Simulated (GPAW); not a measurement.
## Sb chain with one N atom in line: current against bias, fitted and tested on a withheld row

System: Sb chain with one N atom in line, 8 Sb and 1 N in the cell. Cell as run: a = 9.000, b = 9.000, c = 23.142 Å, angles 90.0, 90.0, 90.0°, 9 atoms. From the study “Settings that the conductance of a Sb chain with one N atom in line needs”.

Method: GPAW LCAO, PAW setups; Landauer transmission from Green's functions with principal layers (ASE), zero bias; GPAW LCAO, PAW setups; Landauer transmission from Green's functions with principal layers (ASE), zero bias (GPAW 26.7.0). Settings shared by all rows: DZP basis, PBE, grid spacing 0.18 Å, smearing width 0.1 eV, energies (-2, 2, 0.05) eV, broadening 0.0001 eV, 1×1×4 SCF mesh, 20 k-points along the leads, period 5.5 Å, temperature 300 K. The geometry was built from estimated bond lengths and not relaxed, so the numbers describe this model structure. The run had no spin polarisation, so a magnetic state, which chains and small molecules with open shells often have, wasn't tested. Spin-orbit coupling is left out, which matters for the heavy atoms here. The currents use the zero-bias T(E) throughout, which holds only while the bias is small against the distance to the nearest feature.

Current through one cell, from the zero-bias transmission. not self-consistent under bias; the bias window is split evenly.

Computed values, one withheld:

| bias (V) | current (μA) |
| --- | --- |
| 0.1 | 18.3 |
| 0.2 | 36.6 |
| 0.5 | ? |
| 1 | 182.6 |
| 1.5 | 272.3 |
| 2 | 359.5 |

Q: Choose a law, fit it, and give the withheld current (bias = 0.5 V).

**Law.** With a transmission fixed at zero bias and a window split evenly, the current is odd in the bias: the first term is the conductance and the next ones follow the change of the transmission across the window. In symbols, I = c1 V + c3 V³ + c5 V⁵, with current in μA.

**Fit.** Least squares on 5 rows gives c1 = 183.248, c3 = -0.60838 and c5 = -0.066623.

| bias (V) | computed | fit | computed − fit |
| --- | --- | --- | --- |
| 0.1 | 18.3 | 18.32 | -0.02 |
| 0.2 | 36.6 | 36.64 | -0.04 |
| 1 | 182.6 | 182.57 | 0.03 |
| 1.5 | 272.3 | 272.31 | -0.01 |
| 2 | 359.5 | 359.50 | 0.00 |

In this fit the linear term is a conductance of 2.37 G₀ (G₀ = 77.48 μS).

**Prediction.** At bias = 0.5 V the law predicts 91.55 μA. The computed value is 91.5 μA, within one unit of its last digit of the prediction. The row lies between fitted rows, so this is an interpolation. The miss is of the size of the rounding of the printed values.

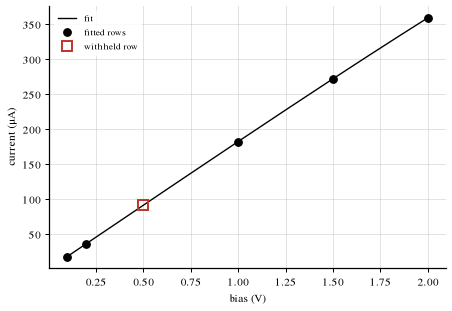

The rows, the fitted law and the withheld row.

Measured cost: 31 s on 1 thread of Arm Neoverse V2, shared host (GPAW, transmission, PBE, LCAO, Sb8N, 9 atoms, k-mesh 1×1×4, basis dzp, transverse mesh 1×1).

[Hosts, paths, dates, database ids (printed as entryN), source tags and the programs' standing remarks are cut or masked in the printed files.]
